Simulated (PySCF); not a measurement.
**Geometry relaxation, with input and output: HF**

System: HF.
Method: RKS PBE0-D4/def2-TZVP, density fitting (PySCF 2.14.0).

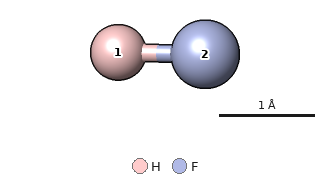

Fig. 1: The input geometry (ball-and-stick view, seen at a tilt; atoms are numbered from 1 in the order of the input).

## The input
```python
import json, numpy as np
from pyscf import gto, scf, dft, mp, cc
EV, BOHR = 27.211386245988, 0.529177210903
mol = gto.M(atom="""
H 0.244656 1.174542 1.272298
F -0.039060 1.757791 1.966018
""", basis="def2-tzvp", charge=0, spin=0, max_memory=8670, verbose=0)
def mean_field(mol, dm=None):
    mf = dft.RKS(mol, xc="pbe0").density_fit()
    mf.conv_tol = 1e-9; mf.grids.level = 4
    mf.kernel(dm0=dm)
    if not mf.converged: mf = mf.newton().run(mf.mo_coeff, mf.mo_occ)
    assert mf.converged
    return mf
def d4(mol):
    from pyscf.dispersion.dftd4 import DFTD4Dispersion
    real = gto.M(atom=[(mol.atom_pure_symbol(i), mol.atom_coord(i)) for i in range(2)], unit='B', charge=mol.charge, spin=None, basis='def2-svp', verbose=0)
    r = DFTD4Dispersion(real, xc="pbe0", atm=True).get_dispersion(grad=True); return r["energy"], r["gradient"]
def energy_and_gradient(mol, dm=None):
    mf = mean_field(mol, dm); e, g = d4(mol)
    return mf, (mf.e_tot + e) * EV, (mf.nuc_grad_method().kernel()[:2] + g) * EV / BOHR
out = {}
# rational-function steps on a BFGS-updated Hessian; the first Hessian (eV/A^2) comes from GFN2-xTB
H = np.load("h0.npy"); x = mol.atom_coords(unit="A").ravel(); dm = old = None; trust = 0.2; steps = []
for it in range(90):
    mol.set_geom_(x.reshape(-1, 3), unit="A"); mf, e, g = energy_and_gradient(mol, dm); g = g.ravel(); dm = mf.make_rdm1()
    print(f"relax step {it + 1}: E = {e:.6f} eV, largest force component {abs(g).max():.4f} eV/A", flush=True); steps.append([e, x.reshape(-1, 3).tolist(), (-g).reshape(-1, 3).tolist()])
    if abs(g).max() < 0.008: out['converged'] = True; break
    if old is not None:
        s, z = x - old[0], g - old[1]
        if s @ z > 1e-8: H = H + np.outer(z, z) / (s @ z) - np.outer(H @ s, H @ s) / (s @ H @ s)
        trust = max(0.03, trust / 2) if e > old[2] + 1e-4 else min(0.35, trust * 1.3)
    w, V = np.linalg.eigh(H); w = np.maximum(abs(w), 0.08); f = V.T @ g; M = np.diag(np.append(w, 0.0)); M[-1, :-1] = M[:-1, -1] = f
    dx = V @ (-f / (w - np.linalg.eigvalsh(M)[0])); big = np.linalg.norm(dx.reshape(-1, 3), axis=1).max(); dx *= min(1, trust / big)
    old = (x, g, e); x = x + dx
out.update(energy=e, forces=steps[-1][2], positions=steps[-1][1], steps=steps)
out['s2'] = mf.spin_square()[0]; out['nelec'] = mol.nelec
print(f"Total energy {out['energy']:.6f} eV, <S^2> {out['s2']:.4f}")
json.dump(out, open("out.json", "w"), default=float)
```

Hardware: 4 threads of Arm Neoverse V2, 23 GiB of memory available, shared host.

Launched with:
```bash
OMP_NUM_THREADS=4 python run.py
```

## The program's output
```
relax step 1: E = -2731.778980 eV, largest force component 1.1827 eV/A
relax step 2: E = -2731.801569 eV, largest force component 0.3937 eV/A
relax step 3: E = -2731.803836 eV, largest force component 0.0420 eV/A
relax step 4: E = -2731.803863 eV, largest force component 0.0013 eV/A
```

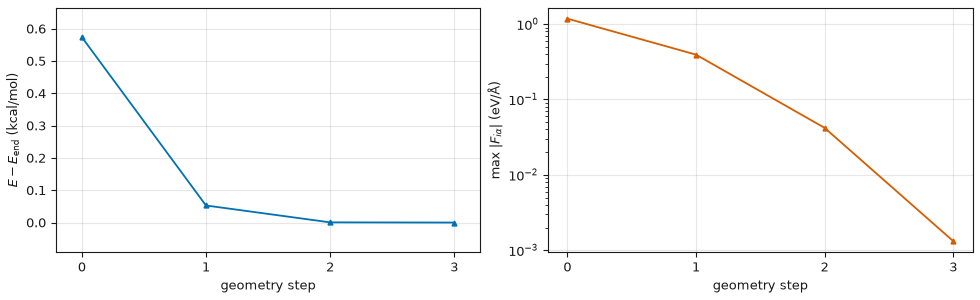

Fig. 2: Progress of the relaxation, step by step (the first geometry is step 0 here and step 1 in the log). After 3 geometry steps the energy has fallen by 0.57 kcal/mol. Largest force component: 1.2 eV/Å at the start, 0.0013 eV/Å at the end. The largest moves after the best rigid fit, 0.015 Å, are those of H1 and F2. By element the largest moves are H 0.015 Å, F 0.015 Å. Among the contacts that change: H1–F2 0.950 → 0.920 Å. (Atoms are counted from 1 in the order of the input.)

```
Total energy -2731.803863 eV, <S^2> 0.0000
```

## Trajectory as extended XYZ (Å, eV, eV/Å), 4 frames, from step=1 to step=4
```
2
Properties=species:S:1:pos:R:3:forces:R:3 step=1 energy=-2731.77898
H     0.2447    1.1745    1.2723   -0.4837   0.9944   1.1827
F    -0.0391    1.7578    1.9660    0.4837  -0.9945  -1.1826
2
Properties=species:S:1:pos:R:3:forces:R:3 step=2 energy=-2731.80157
H     0.2388    1.1860    1.2866    0.1610  -0.3309  -0.3936
F    -0.0335    1.7457    1.9524   -0.1610   0.3308   0.3937
2
Properties=species:S:1:pos:R:3:forces:R:3 step=3 energy=-2731.80384
H     0.2401    1.1826    1.2835   -0.0172   0.0353   0.0420
F    -0.0350    1.7480    1.9564    0.0172  -0.0354  -0.0419
2
Properties=species:S:1:pos:R:3:forces:R:3 step=4 energy=-2731.80386
H     0.2398    1.1825    1.2844   -0.0005   0.0011   0.0013
F    -0.0351    1.7473    1.9567    0.0005  -0.0012  -0.0012
```

## Results in brief

| quantity | value |
| --- | --- |
| outcome | converged |
| total energy | −2731.8039 eV |
| largest force (length of the vector) at the end | 0.002 eV/Å |
| wall time | 1.9 s (CPU time 4.2 s) |
| peak memory | 0.31 GiB |
